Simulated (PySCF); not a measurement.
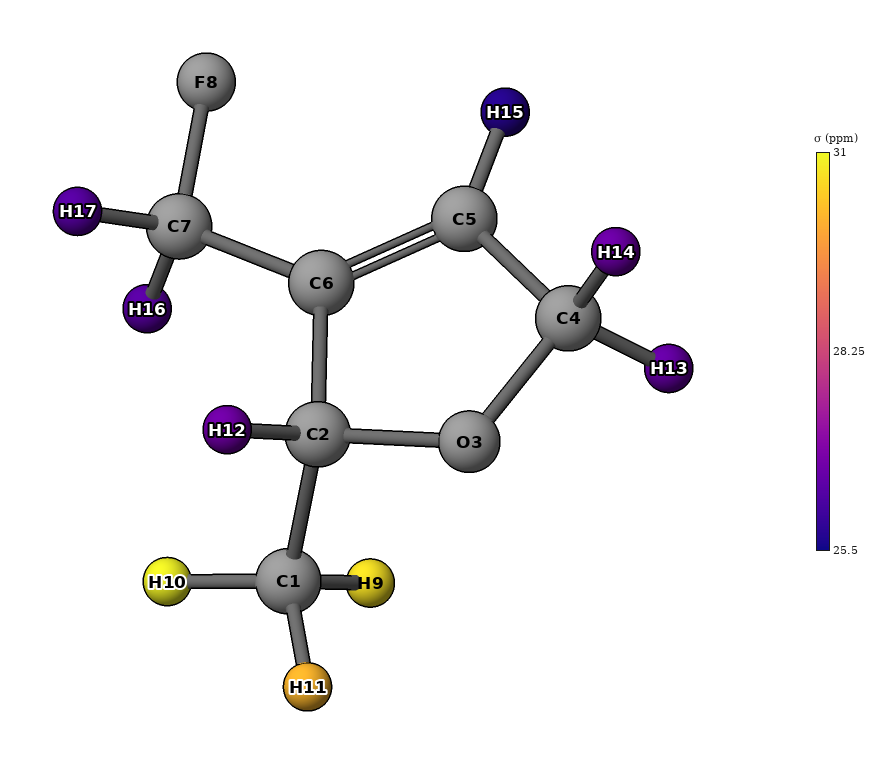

Atoms are coloured by their isotropic NMR shieldings (H only, the others grey). Computed geometry: GFN2-xTB optimisation. No frequency run is at hand to confirm it as a minimum. Method: GIAO PBE0/pcSseg-1 NMR shielding, non-relativistic, gas phase (PySCF 2.14.0).

Give the isotropic NMR shieldings of the H atoms atom by atom.

| atom | σ (ppm) |
| --- | --- |
| H9 | 30.70 |
| H10 | 30.92 |
| H11 | 30.13 |
| H12 | 26.71 |
| H13 | 26.57 |
| H14 | 26.64 |
| H15 | 25.75 |
| H16 | 26.39 |
| H17 | 26.37 |

Time and hardware: the PBE0/pcSseg-1 NMR shielding run behind this (17 atoms in its input) took 24 s of wall time on one thread of Arm Neoverse V1, with a peak memory of 0.83 GiB. The host was shared, so the time is rough.
